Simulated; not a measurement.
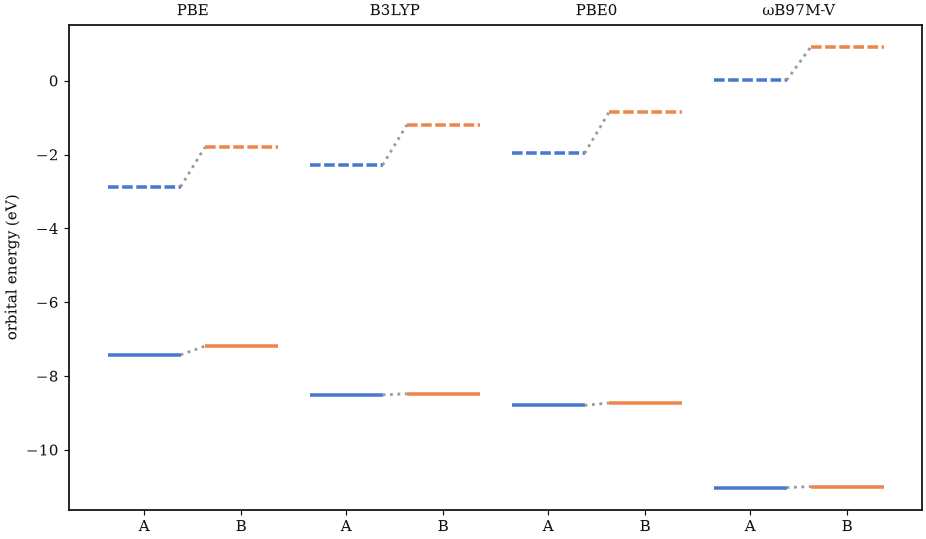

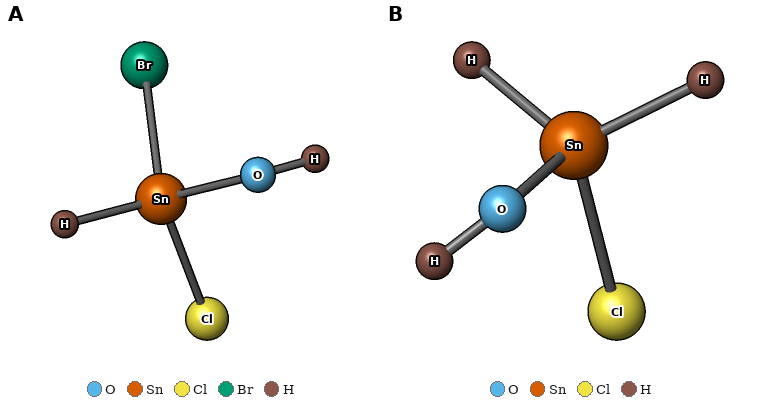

One change: A, SnH₂OBrCl (SMILES [OH][Sn@H]([Cl])[Br]), becomes B, SnH₃OCl (SMILES [OH][SnH2][Cl]). Br on Sn is replaced by H. HOMO (solid) and LUMO (dashed) computed in def2-TZVPP at PBE0-D4/def2-TZVP geometries, both minima by their frequencies, gas phase. Empty levels above zero depend strongly on the basis.

What does the change do to HOMO and LUMO?

PBE: the HOMO rises by 0.23 eV, the LUMO rises by 1.07 eV, and the separation goes from 4.55 to 5.39 eV. B3LYP: the HOMO rises by 0.03 eV, the LUMO rises by 1.09 eV, and the separation goes from 6.23 to 7.29 eV. PBE0: the HOMO rises by 0.06 eV, the LUMO rises by 1.11 eV, and the separation goes from 6.83 to 7.87 eV. ωB97M-V: the HOMO rises by 0.03 eV, the LUMO rises by 0.91 eV, and the separation goes from 11.03 to 11.91 eV.

Do the functionals agree on the effect?

They agree on the direction for both levels; the HOMO shift lies between 0.03 and 0.23 eV and the LUMO shift between 0.91 and 1.11 eV, while the separations themselves differ by up to 6.5 eV between functionals.

Caveats: core potentials past krypton; spin-orbit coupling is left out, and with Sn it can shift these values.
